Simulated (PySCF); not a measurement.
**C₃H₁₀BNO₂Si₂ (SMILES [SiH3]N([SiH3])C1=[O+][BH2-]OC=C1): density, localisation and related maps**

Input

```
{"job": {"kind": "nmr", "xc": "PBE0", "basis": "pcSseg-1"}, "charge": 0, "multiplicity": 1}
Si    -1.698551    -1.782182     0.071105
N     -1.124444    -0.076752    -0.083742
Si    -2.189385     1.333564    -0.316441
C      0.222825     0.051920     0.015642
O      0.856302    -1.035982     0.258259
B      2.386255    -1.095237     0.083176
O      2.921719     0.237172     0.576771
C      2.235158     1.287090     0.348327
C      0.914044     1.287391    -0.058401
H     -3.173036    -1.670847    -0.115037
H     -1.114790    -2.626395    -1.002554
H     -1.407062    -2.318647     1.426081
H     -3.574990     0.803610    -0.382393
H     -2.038797     2.276217     0.828433
H     -1.833544     2.033617    -1.583377
H      2.621802    -1.176765    -1.115811
H      2.810369    -1.990046     0.781552
H      2.756196     2.238536     0.530372
H      0.399435     2.228864    -0.241092
```

Run with:

```sh
OMP_NUM_THREADS=1 python probes_run.py task.json out
```

Geometry: PBE0-D3(BJ)/def2-SVP.

Computed with PBE0/pcSseg-1, SCF density, gas phase, non-relativistic (PySCF 2.14.0).

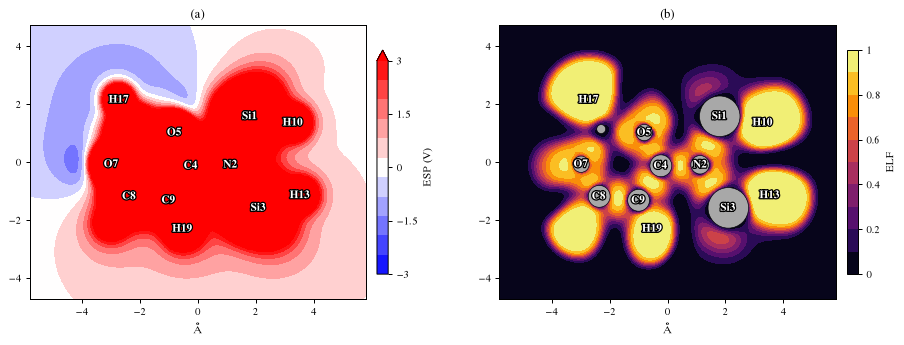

Figure 1. (a) molecular electrostatic potential; (b) ELF on the plane of atoms O5, C4 and C9. Grey discs cover the atomic cores in the ELF map.

> What does the map show?

Atoms in the plane: Si, N, C, O and H.
C–O (1.28 Å): the ELF peaks at about 0.90 between the atoms, as expected for a polar covalent bond.
C–N (1.36 Å): the ELF peaks at about 0.90 between the atoms (a covalent bond).
C–C (1.38 Å): the ELF peaks at about 0.95 between the atoms (a covalent bond).
Si–N (1.78 Å): the ELF peaks at about 0.90 between the atoms: a polar covalent bond.
C–H (1.09 Å): the ELF climbs to about 1 towards the hydrogen, as it does in any bond to H: an ordinary covalent bond to hydrogen.
The ELF also peaks beside O7 and O5, away from the bonds: lone-pair regions.
In this plane, outside the dense part of the molecule, the potential is most negative (−1.6 V) near O7.

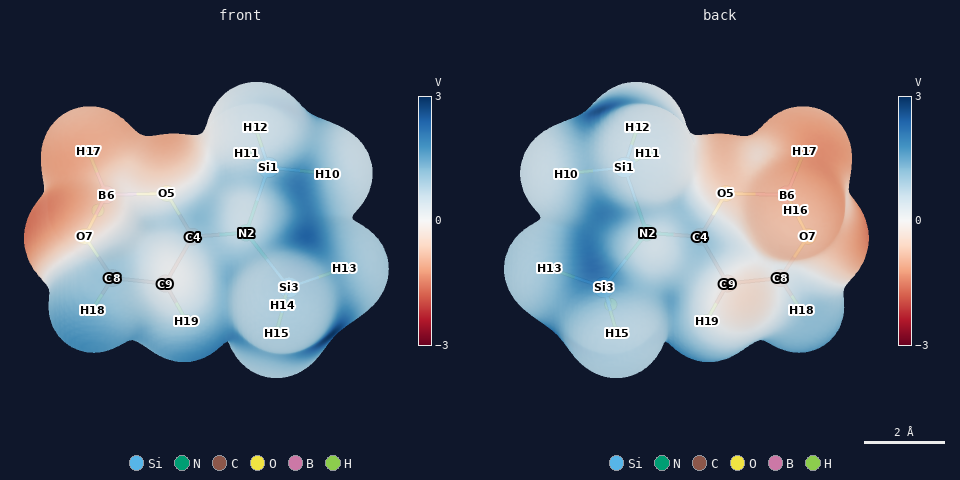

Figure 2. The molecular electrostatic potential painted on the density surface at 0.004 e/bohr³, seen from the front and from behind; the colour scale runs from red (negative) to blue (positive).

> Describe the electrostatic potential map.

The most negative region (about −1.5 V) lies over O7, the most positive (about +2.6 V) over Si1 and Si3. O7 is a likely acceptor of a hydrogen bond.

> How polar is the molecule by this calculation?

Its dipole moment is 5.29 D.

The PBE0/pcSseg-1 NMR shielding run behind this (19 atoms in its input) took 54 s of wall time on one thread of Arm Neoverse V1, with a peak memory of 0.99 GiB. The host was shared with other jobs.
